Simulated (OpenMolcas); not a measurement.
**SiO2 (silicon dioxide molecule): a chain of runs**

We compute a single-point energy (UHF/STO-3G), then the energy (CASSCF(6,6)/STO-3G), then the energy (CASPT2(6,6)/STO-3G), then a single-point energy (SC-NEVPT2(6,6)/STO-3G) of SiO2 (silicon dioxide molecule). 

The calculation is run with OpenMolcas 26.06.

2 further runs of the same task are left out: 1 for a known fault of the program, 1 set aside as unsound or not needed.

### 1 The system as given

SiO2: 3 atoms, total charge 0, spin state singlet. As SMILES, `O=[Si]=O`. The O1–Si2 distance was set to 2.610 Å, away from the relaxed value. At this shape a bond of the SMILES string is far longer than usual.

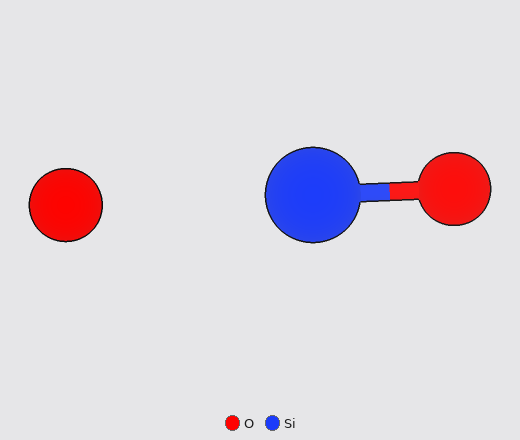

The structure, seen from a chosen angle (oxygen red, silicon blue).

### 2 The energy at UHF/STO-3G (run 1)

step1.input reads:

```
>>> EXPORT MOLCAS_PRINT=2

&GATEWAY
  BasLib=$CurrDir
  BasisSet
  O.STO-3G....
  O1 1.210214 2.129952 0.899175 angstrom
  O3 -0.690510 -1.217740 -0.513580 angstrom
  End of Basis
  BasisSet
  Si.STO-3G....
  Si2 -0.000730 0.000440 -0.000160 angstrom
  End of Basis

&SEWARD

&SCF
  UHF
  Scramble=0.25
  PrOrbitals=1 1
```

The basis set STO-3G is read from a file made from the Basis Set Exchange's data (not shown).

Launch:

```sh
$ export MOLCAS_MEM=1860
$ pymolcas step1.input > step1.log
```

Standard output:

```text
--- Start Module: gateway ---
[...]
--- Stop Module: gateway /rc=_RC_ALL_IS_WELL_ ---
--- Start Module: seward ---
[...]
      Basis functions           19
--- Stop Module: seward /rc=_RC_ALL_IS_WELL_ ---
--- Start Module: scf ---
[...]
       Convergence after  53 Iterations
[...]
::    Total SCF energy                               -433.1507520499
[...]
      Total spin, S                                     0.6897354448
[...]
      Total electronic charge=   30.000000
      Total            charge=   -0.000000
[...]
      Dipole Moment (debye):
      Origin of the operator (angstrom)=    0.1383    0.2435    0.1028
                   X=  6.2343E-01               Y=  1.1259E+00               Z=  4.7095E-01           Total=  1.3704E+00
      Quadrupole Moment (debye*angstrom):
[...]
--- Stop Module: scf /rc=_RC_ALL_IS_WELL_ ---
[...]
```

Run time: 2.6 s. Hardware: 1 thread of Arm Neoverse V1, shared host; peak memory 0.37 GiB.

### 3 The energy at CASSCF(6,6)/STO-3G (run 2)

step2.inp reads:

```
* O2Si CASSCF

&GATEWAY
  BasLib
  $CurrDir
  BasisSet
  O.STO-3G....
  O1 1.210214 2.129952 0.899175 angstrom
  O3 -0.690510 -1.217740 -0.513580 angstrom
  End of Basis
  BasisSet
  Si.STO-3G....
  Si2 -0.000730 0.000440 -0.000160 angstrom
  End of Basis

&SEWARD

&RASSCF
  FileOrb
  $CurrDir/step1.UnaOrb
  Spin
  1
  Nactel
  6 0 0
  Inactive
  12
  Ras2
  6
  OrbListing
  Nothing
  OrbAppear
  Compact
```

The basis set STO-3G is read from a file made from the Basis Set Exchange's data (not shown).

Launch:

```sh
$ export MOLCAS_MEM=1860
$ pymolcas step2.inp > step2.log
```

Standard output:

```text
--- Start Module: gateway ---
[...]
--- Stop Module: gateway /rc=_RC_ALL_IS_WELL_ ---
--- Start Module: seward ---
[...]
      Basis functions           19
--- Stop Module: seward /rc=_RC_ALL_IS_WELL_ ---
--- Start Module: rasscf ---
[...]
      Number of active orbitals                  6
[...]
      Spin quantum number                      0.0
[...]
      Active orbitals                            6
[...]
      Number of CSFs                           175
[...]
      Number of root(s) required                 1
[...]
      Convergence after 16 iterations
[...]
      printout of CI-coefficients larger than  0.05 for root  1
      energy=    -433.195986
      conf/sym  111111     Coeff  Weight
             1  222000  -0.76086 0.57891
            11  220200   0.57194 0.32712
            31  202020   0.12105 0.01465
            39  ud20ud  -0.10805 0.01168
            46  022002   0.12082 0.01460
            55  uu20dd  -0.11286 0.01274
[...]
      Natural orbitals and occupation numbers for root  1
      sym 1:   1.903619   1.903091   1.278209   0.721847   0.096855   0.096378
      ************************************************************************************************************************
      *                                                    Final results                                                     *
[...]
::    RASSCF root number  1 Total energy:   -433.19598572
[...]
      Total electronic charge=   30.000000
      Total            charge=   -0.000000
[...]
      Dipole Moment (debye):
      Origin of the operator (angstrom)=    0.1383    0.2435    0.1028
                   X=  2.5276E-01               Y=  4.4766E-01               Z=  1.8843E-01           Total=  5.4753E-01
      Quadrupole Moment (debye*angstrom):
[...]
--- Stop Module: rasscf /rc=_RC_ALL_IS_WELL_ ---
[...]
```

Run time: 2.1 s. Hardware: 1 thread of Arm Neoverse V1, shared host; peak memory 0.37 GiB.

### 4 A single-point energy at CASPT2(6,6)/STO-3G (run 3)

step3.inp reads:

```
* O2Si CASPT2
>>> EXPORT MOLCAS_PRINT=2

&GATEWAY
  BasLib = $CurrDir
  BasisSet
  O.STO-3G....
  O1 1.210214 2.129952 0.899175 angstrom
  O3 -0.690510 -1.217740 -0.513580 angstrom
  End of Basis
  BasisSet
  Si.STO-3G....
  Si2 -0.000730 0.000440 -0.000160 angstrom
  End of Basis

&SEWARD

&RASSCF
  FileOrb = $CurrDir/step2.RasOrb
  Spin = 1
  Nactel = 6 0 0
  Inactive = 12
  Ras2 = 6
  OrbListing = Nothing
  OrbAppear = Compact

&CASPT2
  Imaginary = 0.1
  Frozen = 7
```

The basis set STO-3G is read from a file made from the Basis Set Exchange's data (not shown).

Launch:

```sh
$ export MOLCAS_MEM=1860
$ pymolcas step3.inp > step3.log
```

Standard output:

```text
--- Start Module: gateway ---

                                              &GATEWAY

                       available to each process: 1.9 GB of memory, 1 thread

 Basis Set     1 Label: O.STO-3G....
 Basis set is read from library:.
 basistype.tbl is not found

 Basis Set     2 Label: SI.STO-3G....
 Basis set is read from library:.
 basistype.tbl is not found

++    Symmetry information:
      ---------------------

                    Character Table for C1

                             E
                    a        1  x, y, xy, Rz, z, xz, Ry, yz, Rx, I
--

++    Basis set information:
      ----------------------

      Basis set label: O.STO-3G.........

      Electronic valence basis set:
      ------------------
      Associated Effective Charge   8.000000 au
      Associated Actual Charge      8.000000 au
      Nuclear Model: Point charge

      Shell  nPrim  nBasis  Cartesian Spherical Contaminant
         s       6       2        X
         p       3       1        X

      Basis set label: SI.STO-3G.........

[... 92 lines left out ...]
      Nuclear repulsion energy =   70.71832107
[... 77 lines left out ...]
      Convergence after  4 iterations
[... 10 lines left out ...]
      printout of CI-coefficients larger than  0.05 for root  1
[... 1 line left out ...]
      conf/sym  111111     Coeff  Weight
[... 10 lines left out ...]
      *                                                    Final results                                                     *
[... 6 lines left out ...]
      RASSCF energy for state  1                   -433.19598573
[... 12 lines left out ...]
::    RASSCF root number  1 Total energy:   -433.19598573
[... 29 lines left out ...]
      Dipole Moment (debye):
[... 13 lines left out ...]
      Spin density orbitals for root   1 are written to the SPDORB.1 file
[... 52 lines left out ...]
      Imaginary shift                            0.10
[... 3 lines left out ...]
--------------------------------------------------------------------------------
 Estimated memory requirements:
  POLY3 :                   262414
  RHS:                      275884
  SIGMA :                   254320
  PRPCTL:                        0
 Available workspace:    232487074

++ CASPT2 computation for group   1

********************************************************************************
 Multi-State initialization phase begins for group   1
--------------------------------------------------------------------------------
********************************************************************************
 Compute H0 matrices for state    1
--------------------------------------------------------------------------------
--------------------------------------------------------------------------------
 H0 matrices have been computed.

********************************************************************************
  CASPT2 EQUATION SOLUTION
--------------------------------------------------------------------------------
 Invalid disk address                    -8
 I/O error in DaFile_checkarg
 Unit =                    45

--- Stop Module: caspt2 /rc=-6 ---

.########################.
.# Non-zero return code #.
.########################.

    Timing: Wall=1.53 User=1.16 System=0.36
```

Run time: 1.8 s. Hardware: 1 thread of Arm Neoverse V1, shared host; peak memory 0.37 GiB.

The run ended with an error.

### 5 A single-point energy at SC-NEVPT2(6,6)/STO-3G (run 4)

step4.input reads:

```
&GATEWAY
 BasLib
 $CurrDir
 BasisSet
 O.STO-3G....
 O1 1.210214 2.129952 0.899175 angstrom
 O3 -0.690510 -1.217740 -0.513580 angstrom
 End of Basis
 BasisSet
 Si.STO-3G....
 Si2 -0.000730 0.000440 -0.000160 angstrom
 End of Basis

&SEWARD

&RASSCF
 FileOrb
 $CurrDir/step2.RasOrb
 Spin
 1
 Nactel
 6 0 0
 Inactive
 12
 Ras2
 6
 OrbListing
 Nothing
 OrbAppear
 Compact

&CASPT2
 SC-NEVPT2
 Frozen
 7
```

The basis set STO-3G is read from a file made from the Basis Set Exchange's data (not shown).

Launch:

```sh
$ export MOLCAS_MEM=1860
$ pymolcas step4.input > step4.log
```

Standard output:

```text
--- Start Module: gateway ---
[...]
--- Stop Module: gateway /rc=_RC_ALL_IS_WELL_ ---
[...]
      Basis functions           19
[...]
--- Start Module: rasscf ---
[...]
      Number of active orbitals                  6
[...]
      Spin quantum number                      0.0
[...]
      Active orbitals                            6
[...]
      Number of CSFs                           175
[...]
      Number of root(s) required                 1
[...]
      Convergence after  4 iterations
[...]
      printout of CI-coefficients larger than  0.05 for root  1
      energy=    -433.195986
      conf/sym  111111     Coeff  Weight
             1  222000  -0.76087 0.57892
            11  220200   0.57194 0.32711
            31  202020   0.12105 0.01465
            39  ud20ud  -0.10805 0.01168
            46  022002   0.12082 0.01460
            55  uu20dd  -0.11287 0.01274
[...]
      Natural orbitals and occupation numbers for root  1
      sym 1:   1.903622   1.903094   1.278224   0.721832   0.096852   0.096375
      ************************************************************************************************************************
      *                                                    Final results                                                     *
[...]
::    RASSCF root number  1 Total energy:   -433.19598573
[...]
      Total electronic charge=   30.000000
      Total            charge=   -0.000000
[...]
      Dipole Moment (debye):
      Origin of the operator (angstrom)=    0.1383    0.2435    0.1028
                   X=  2.5277E-01               Y=  4.4751E-01               Z=  1.8839E-01           Total=  5.4740E-01
      Quadrupole Moment (debye*angstrom):
[...]
--- Stop Module: rasscf /rc=_RC_ALL_IS_WELL_ ---
--- Start Module: caspt2 ---
[...]
 ###    WARNING: User changed nr of frozen orbitals.                         ###
 ###############################################################################
[...]
      E2 (Variational):          -0.0411440191
[...]
      E2 (Variational):          -0.0409473988
      Total energy:            -433.2369331241
[...]
      Reference weight:           0.97861
[...]
::    SC-NEVPT2 Root  1     Total energy:   -433.23693312
[...]
--- Stop Module: caspt2 /rc=_RC_ALL_IS_WELL_ ---
[...]
```

Run time: 1.9 s. Hardware: 1 thread of Arm Neoverse V1, shared host; peak memory 0.37 GiB.

### 6 Outcome

| quantity | value |
| --- | --- |
| run 1, UHF/STO-3G: total energy | -433.15075 Eh |
| run 1, UHF/STO-3G: dipole moment | 1.37 D |
| run 1, UHF/STO-3G: HOMO energy | -7.27 eV |
| run 1, UHF/STO-3G: LUMO energy | 8.00 eV |
| run 1, UHF/STO-3G: HOMO–LUMO gap | 15.28 eV |
| run 1, UHF/STO-3G: ⟨S²⟩ | 1.165 |
| run 2, CASSCF(6,6)/STO-3G: total energy | -433.19599 Eh |
| run 2, CASSCF(6,6)/STO-3G: dipole moment (CASSCF density) | 0.55 D |
| run 4, SC-NEVPT2(6,6)/STO-3G: total energy | -433.23693 Eh |
| run 4, SC-NEVPT2(6,6)/STO-3G: dipole moment (CASSCF density) | 0.55 D |
| run 3, CASPT2(6,6)/STO-3G | no result (crashed) |

What this shows: ⟨S²⟩ (run 1, UHF/STO-3G) is 1.17 where a pure singlet has 0.00: the reference is spin-contaminated. Mulliken charges (run 4, SC-NEVPT2(6,6)/STO-3G) of the CASSCF density run from -0.37 on O3 to +0.40 on Si2. 1 of the 4 runs did not end normally.
